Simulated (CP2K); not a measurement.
# CH5N (methylamine) at 3 levels

Aim: a comparison of 3 runs (B3LYP/aug-cc-pVDZ, PBE0/aug-cc-pVDZ, r2SCAN/aug-cc-pVDZ) of CH5N (methylamine). 

The calculation is run with CP2K 2026.2.

### 1 The molecule

CH5N has 7 atoms, charge 0, and is taken as a singlet. SMILES: `CN`. Geometry: relaxed at PBE0-D4/def2-TZVP.

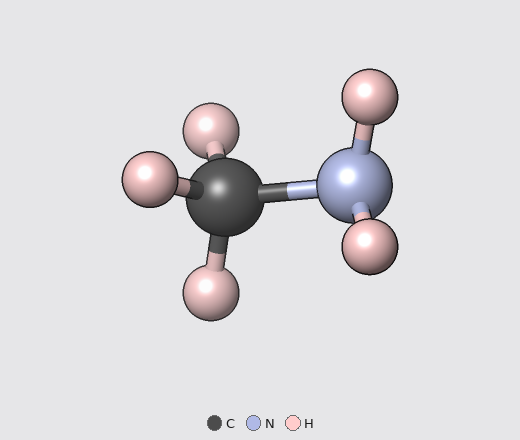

The structure, seen from a chosen angle (carbon dark grey, nitrogen light blue, hydrogen pink).

### 2 A single-point energy at B3LYP/aug-cc-pVDZ (run 1)

Input file mol.inp:

```
&global
 project_name mol
 run_type ENERGY
 print_level MEDIUM
&end global

&force_eval
 method Quickstep
 &dft
  basis_set_file_name ./aug_cc_pvdz.basis
  potential_file_name POTENTIAL
  ! Quickstep
  &qs
   method GAPW
   eps_default 1.0E-10
  &end qs
  ! real-space grids
  &mgrid
   cutoff 280
   rel_cutoff 50
   ngrids 4
  &end mgrid
  &poisson
   periodic NONE
   poisson_solver WAVELET
  &end poisson
  ! SCF settings
  &scf
   scf_guess ATOMIC
   eps_scf 1.0E-06
   max_scf 40
   &ot
    minimizer DIIS
    preconditioner FULL_ALL
   &end ot
   &outer_scf
    eps_scf 1.0E-06
    max_scf 10
   &end outer_scf
  &end scf
  &xc
   &xc_functional
    &hyb_gga_xc_b3lyp
    &end hyb_gga_xc_b3lyp
   &end xc_functional
   &hf
    fraction 0.2
    &screening
     eps_schwarz 1.0E-10
    &end screening
    &memory
     max_memory 1050
    &end memory
   &end hf
  &end xc
  ! extra output
  &print
   &moments
    periodic F
    reference COM
    max_moment 1
   &end moments
   &mo_cubes
    nlumo 3
    nhomo -1
    write_cube F
   &end mo_cubes
   &lowdin ON
   &end lowdin
   &hirshfeld OFF
   &end hirshfeld
  &end print
 &end dft
 ! atoms, cell and kinds
 &subsys
  ! box in angstrom
  &cell
   abc 14.2 14.2 14.2
   periodic NONE
  &end cell
  &coord
   UNIT bohr
   C     -0.8953522    -0.2615381    -0.5319579
   N      1.5148045     0.7386939     0.3221983
   H     -1.8602464    -1.5238751     0.8078579
   H     -0.6183184    -1.3052338    -2.2912929
   H     -2.1741299     1.3025882    -0.9552566
   H      2.7363234    -0.6814352     0.7058127
   H      1.2969190     1.7306112     1.9424495
  &end coord
  &topology
   &center_coordinates
   &end center_coordinates
  &end topology
  &kind C
   basis_set aug-cc-pVDZ
   potential ALL
   lebedev_grid 194
   radial_grid 100
  &end kind
  &kind N
   basis_set aug-cc-pVDZ
   potential ALL
   lebedev_grid 194
   radial_grid 100
  &end kind
  &kind H
   basis_set aug-cc-pVDZ
   potential ALL
   lebedev_grid 194
   radial_grid 100
  &end kind
 &end subsys
&end force_eval
```

Run with:

```console
$ OMP_NUM_THREADS=1 cp2k.psmp -i mol.inp > mol.out 2>&1
```

The program printed:

```text
CP2K| version string:                                       CP2K version 2026.2
[...]
 GLOBAL| Method name                                                        CP2K
[...]
 GLOBAL| Run type                                                         ENERGY
[...]
 DFT| Spin restricted Kohn-Sham (RKS) calculation                            RKS
 DFT| Multiplicity                                                             1
[...]
 DFT| Charge                                                                   0
[...]
 FUNCTIONAL| HYB_GGA_XC_B3LYP:
[...]
 QS| Method:                                                                GAPW
[...]
 QS| Density cutoff [a.u.]:                                                140.0
[...]
 QS| Relative density cutoff [a.u.]:                                        25.0
[...]
                             - Atoms:                                          7
[...]
                             - Spherical basis functions:                     91
[...]
 Number of electrons:                                                         18
[...]
     1 OT DIIS     0.15E+00    8.1     0.41051220       -84.4199909105 -8.44E+01
[...]
    37 OT DIIS     0.15E+00    4.4     0.00000084       -95.8736945631 -2.93E-10
  *** SCF run converged in    37 steps ***
[...]
  Overlap energy of the core charge distribution:               0.00000274617965
  Self energy of the core charge distribution:                -83.96469315658277
  Core Hamiltonian energy:                                    -12.04144825301976
  Hartree energy:                                              30.89875679151950
  Exchange-correlation energy:                                 -5.13393652258836
  Hartree-Fock Exchange energy:                                -2.71141912742655
[...]
                     Mulliken Population Analysis
 #  Atom  Element  Kind  Atomic population                           Net charge
       1     C        1          4.813564                              1.186436
       2     N        2          7.040481                             -0.040481
       3     H        3          1.286979                             -0.286979
       4     H        3          1.331256                             -0.331256
       5     H        3          1.331312                             -0.331312
       6     H        3          1.098262                             -0.098262
       7     H        3          1.098145                             -0.098145
 # Total charge                             18.000000                 -0.000000
[...]
 HOMO - LUMO gap [eV] :    6.292193
 ENERGY| Total FORCE_EVAL ( QS ) energy [hartree]            -95.873694563149968
[...]
```

It took 2.7 min on 1 thread of Arm Neoverse V1, shared host; peak memory 1.2 GiB.

### 3 The energy at PBE0/aug-cc-pVDZ (run 2)

Input file gas.inp:

```
&GLOBAL
  PROJECT gas
  RUN_TYPE ENERGY
  PRINT_LEVEL MEDIUM
&END GLOBAL

&FORCE_EVAL
  METHOD QUICKSTEP
  &DFT
    BASIS_SET_FILE_NAME ./aug_cc_pvdz.basis
    POTENTIAL_FILE_NAME POTENTIAL
    ! Quickstep
    &QS
      METHOD GAPW
      EPS_DEFAULT 1.0E-10
    &END QS
    ! plane-wave cutoff in Ry
    &MGRID
      CUTOFF 280
      REL_CUTOFF 50
      NGRIDS 4
    &END MGRID
    ! isolated system
    &POISSON
      PERIODIC NONE
      POISSON_SOLVER WAVELET
    &END POISSON
    &SCF
      SCF_GUESS ATOMIC
      EPS_SCF 1.0E-07
      MAX_SCF 100
      ADDED_MOS 3
      &DIAGONALIZATION
        ALGORITHM STANDARD
      &END DIAGONALIZATION
      &MIXING
        METHOD DIRECT_P_MIXING
        ALPHA 0.4
      &END MIXING
    &END SCF
    &XC
      &XC_FUNCTIONAL
        &HYB_GGA_XC_PBEH
        &END HYB_GGA_XC_PBEH
      &END XC_FUNCTIONAL
      &HF
        FRACTION 0.25
        &SCREENING
          EPS_SCHWARZ 1.0E-10
        &END SCREENING
        &MEMORY
          MAX_MEMORY 1050
        &END MEMORY
      &END HF
    &END XC
    ! extra output
    &PRINT
      &MOMENTS
        PERIODIC F
        REFERENCE COM
        MAX_MOMENT 1
      &END MOMENTS
      &MO ON
        ENERGIES T
        OCCUPATION_NUMBERS T
        NDIGITS 6
        &EACH
          QS_SCF 0
        &END EACH
        ADD_LAST NUMERIC
      &END MO
      &LOWDIN ON
      &END LOWDIN
      &HIRSHFELD OFF
      &END HIRSHFELD
    &END PRINT
  &END DFT
  &SUBSYS
    &CELL
      ABC 14.2 14.2 14.2
      PERIODIC NONE
    &END CELL
    &COORD
      C      6.477450     6.906900     6.910800
      N      7.752850     7.436200     7.362800
      H      5.966850     6.238900     7.619800
      H      6.624050     6.354600     5.979800
      H      5.800750     7.734600     6.686800
      H      8.399250     6.684700     7.565800
      H      7.637550     7.961100     8.220200
    &END COORD
    &KIND C
      BASIS_SET aug-cc-pVDZ
      POTENTIAL ALL
      LEBEDEV_GRID 194
      RADIAL_GRID 100
    &END KIND
    &KIND N
      BASIS_SET aug-cc-pVDZ
      POTENTIAL ALL
      LEBEDEV_GRID 194
      RADIAL_GRID 100
    &END KIND
    &KIND H
      BASIS_SET aug-cc-pVDZ
      POTENTIAL ALL
      LEBEDEV_GRID 194
      RADIAL_GRID 100
    &END KIND
  &END SUBSYS
&END FORCE_EVAL
```

Run with:

```console
$ OMP_NUM_THREADS=1 cp2k.psmp -i gas.inp > gas.out 2>&1
```

The program printed:

```text
CP2K| version string:                                       CP2K version 2026.2
[...]
 GLOBAL| Method name                                                        CP2K
[...]
 GLOBAL| Run type                                                         ENERGY
[...]
 DFT| Spin restricted Kohn-Sham (RKS) calculation                            RKS
 DFT| Multiplicity                                                             1
[...]
 DFT| Charge                                                                   0
[...]
 FUNCTIONAL| HYB_GGA_XC_PBEH:
[...]
 QS| Method:                                                                GAPW
[...]
 QS| Density cutoff [a.u.]:                                                140.0
[...]
 QS| Relative density cutoff [a.u.]:                                        25.0
[...]
                             - Atoms:                                          7
[...]
                             - Spherical basis functions:                     91
[...]
 Number of electrons:                                                         18
[...]
     1 P_Mix/Diag. 0.40E+00    7.6     0.90281958       -96.0073799969 -9.60E+01
[...]
    15 DIIS/Diag.  0.35E-07    3.6     0.00000002       -95.7532594275 -9.95E-14
  *** SCF run converged in    15 steps ***
[...]
  Overlap energy of the core charge distribution:               0.00000274617860
  Self energy of the core charge distribution:                -83.96469315658277
  Core Hamiltonian energy:                                    -12.10142920013855
  Hartree energy:                                              30.97048421468731
  Exchange-correlation energy:                                 -4.83016531909010
  Hartree-Fock Exchange energy:                                -3.38958345936333
[...]
                     Mulliken Population Analysis
 #  Atom  Element  Kind  Atomic population                           Net charge
       1     C        1          5.156196                              0.843804
       2     N        2          7.212882                             -0.212882
       3     H        3          1.160500                             -0.160500
       4     H        3          1.199063                             -0.199063
       5     H        3          1.199147                             -0.199147
       6     H        3          1.036158                             -0.036158
       7     H        3          1.036054                             -0.036054
 # Total charge                             18.000000                 -0.000000
[...]
 ENERGY| Total FORCE_EVAL ( QS ) energy [hartree]            -95.753259427465650
[...]
```

Run time: 62 s. Hardware: 1 thread of Arm Neoverse V1, shared host; peak memory 1.2 GiB.

### 4 A single-point energy at r2SCAN/aug-cc-pVDZ (run 3)

Input file qs.inp:

```
&GLOBAL
 PROJECT_NAME qs
 RUN_TYPE ENERGY
 PRINT_LEVEL MEDIUM
&END GLOBAL

&FORCE_EVAL
 METHOD Quickstep
 &DFT
  BASIS_SET_FILE_NAME ./aug_cc_pvdz.basis
  POTENTIAL_FILE_NAME POTENTIAL
  CHARGE 0
  MULTIPLICITY 1
  &QS
   METHOD GAPW
   EPS_DEFAULT 1.0E-10
  &END QS
  &MGRID
   CUTOFF 280
   REL_CUTOFF 50
   NGRIDS 4
  &END MGRID
  &POISSON
   PERIODIC NONE
   POISSON_SOLVER WAVELET
  &END POISSON
  &SCF
   SCF_GUESS ATOMIC
   EPS_SCF 1.0E-06
   MAX_SCF 50
   &OT ON
    MINIMIZER CG
    PRECONDITIONER FULL_ALL
   &END OT
   &OUTER_SCF
    EPS_SCF 1.0E-06
    MAX_SCF 10
   &END OUTER_SCF
  &END SCF
  &XC
   &XC_FUNCTIONAL
    &MGGA_X_R2SCAN
    &END MGGA_X_R2SCAN
    &MGGA_C_R2SCAN
    &END MGGA_C_R2SCAN
   &END XC_FUNCTIONAL
  &END XC
  &PRINT
   &MOMENTS
    PERIODIC F
    REFERENCE COM
    MAX_MOMENT 1
   &END MOMENTS
   &MO_CUBES
    NLUMO 1
    NHOMO -1
    WRITE_CUBE F
   &END MO_CUBES
   &LOWDIN ON
   &END LOWDIN
   &HIRSHFELD OFF
   &END HIRSHFELD
  &END PRINT
 &END DFT
 &SUBSYS
  &CELL
   ABC [angstrom] 14.2 14.2 14.2
   PERIODIC NONE
  &END CELL
  &COORD
   UNIT bohr
   C     -0.8953522    -0.2615381    -0.5319579
   N      1.5148045     0.7386939     0.3221983
   H     -1.8602464    -1.5238751     0.8078579
   H     -0.6183184    -1.3052338    -2.2912929
   H     -2.1741299     1.3025882    -0.9552566
   H      2.7363234    -0.6814352     0.7058127
   H      1.2969190     1.7306112     1.9424495
  &END COORD
  &TOPOLOGY
   &CENTER_COORDINATES
   &END CENTER_COORDINATES
  &END TOPOLOGY
  &KIND C
   BASIS_SET aug-cc-pVDZ
   POTENTIAL ALL
   LEBEDEV_GRID 194
   RADIAL_GRID 100
  &END KIND
  &KIND N
   BASIS_SET aug-cc-pVDZ
   POTENTIAL ALL
   LEBEDEV_GRID 194
   RADIAL_GRID 100
  &END KIND
  &KIND H
   BASIS_SET aug-cc-pVDZ
   POTENTIAL ALL
   LEBEDEV_GRID 194
   RADIAL_GRID 100
  &END KIND
 &END SUBSYS
&END FORCE_EVAL
```

Run with:

```console
$ OMP_NUM_THREADS=1 cp2k.psmp qs.inp > qs.out
```

The program printed:

```text
CP2K| version string:                                       CP2K version 2026.2
[...]
 GLOBAL| Method name                                                        CP2K
[...]
 GLOBAL| Run type                                                         ENERGY
[...]
 DFT| Spin restricted Kohn-Sham (RKS) calculation                            RKS
 DFT| Multiplicity                                                             1
[...]
 DFT| Charge                                                                   0
[...]
 FUNCTIONAL| MGGA_X_R2SCAN:
[...]
 FUNCTIONAL| MGGA_C_R2SCAN:
[...]
 QS| Method:                                                                GAPW
[...]
 QS| Density cutoff [a.u.]:                                                140.0
[...]
 QS| Relative density cutoff [a.u.]:                                        25.0
[...]
                             - Atoms:                                          7
[...]
                             - Spherical basis functions:                     91
[...]
 Number of electrons:                                                         18
[...]
     1 OT CG       0.15E+00    4.6     0.41328577       -84.3823608495 -8.44E+01
[...]
    42 OT CG       0.14E+00    4.1     0.00000091       -95.8074956501 -1.50E-10
  *** SCF run converged in    42 steps ***
[...]
  Overlap energy of the core charge distribution:               0.00000274617965
  Self energy of the core charge distribution:                -83.96469315658277
  Core Hamiltonian energy:                                    -12.09704317351344
  Hartree energy:                                              30.97167914477633
  Exchange-correlation energy:                                 -6.23107082022135
[...]
                     Mulliken Population Analysis
 #  Atom  Element  Kind  Atomic population                           Net charge
       1     C        1          5.114551                              0.885449
       2     N        2          7.220212                             -0.220212
       3     H        3          1.165617                             -0.165617
       4     H        3          1.201297                             -0.201297
       5     H        3          1.201277                             -0.201277
       6     H        3          1.048562                             -0.048562
       7     H        3          1.048484                             -0.048484
 # Total charge                             18.000000                 -0.000000
[...]
 HOMO - LUMO gap [eV] :    5.773070
 ENERGY| Total FORCE_EVAL ( QS ) energy [hartree]            -95.807495650069086
[...]
```

It took 5 min on 1 thread of Arm Neoverse V1, shared host; peak memory 1.2 GiB.

### 5 All runs side by side

| run | level | SCF convergence threshold | iteration cap | energy (Eh) | dipole moment (D) | HOMO energy (eV) | LUMO energy (eV) | wall time |
| --- | --- | --- | --- | --- | --- | --- | --- | --- |
| 1 | B3LYP/aug-cc-pVDZ | 1e-06 | 40 | -95.873695 | 1.30 | -6.63 | -0.34 | 2.7 min |
| 2 | PBE0/aug-cc-pVDZ | 1e-07 | 100 | -95.753259 | 1.30 | -6.85 | -0.07 | 62 s |
| 3 | r2SCAN/aug-cc-pVDZ | 1e-06 | 50 | -95.807496 | 1.28 | -5.65 | 0.13 | 5 min |

### 6 Summary of results

| quantity | value |
| --- | --- |
| run 3: total energy | -95.80750 Eh |
| run 3: dipole moment | 1.28 D |
| run 3: HOMO energy | -5.65 eV |
| run 3: LUMO energy | 0.13 eV |
| run 3: HOMO–LUMO gap | 5.77 eV |

**Reading.** The dipole moment (its size) runs from 1.28 D (r2SCAN/aug-cc-pVDZ) to 1.30 D (B3LYP/aug-cc-pVDZ). The HOMO–LUMO gap runs from 5.77 eV (r2SCAN/aug-cc-pVDZ) to 6.78 eV (PBE0/aug-cc-pVDZ). Totals of different functionals can't be ranked against each other. All runs together took 8.7 min, the longest 5 min.
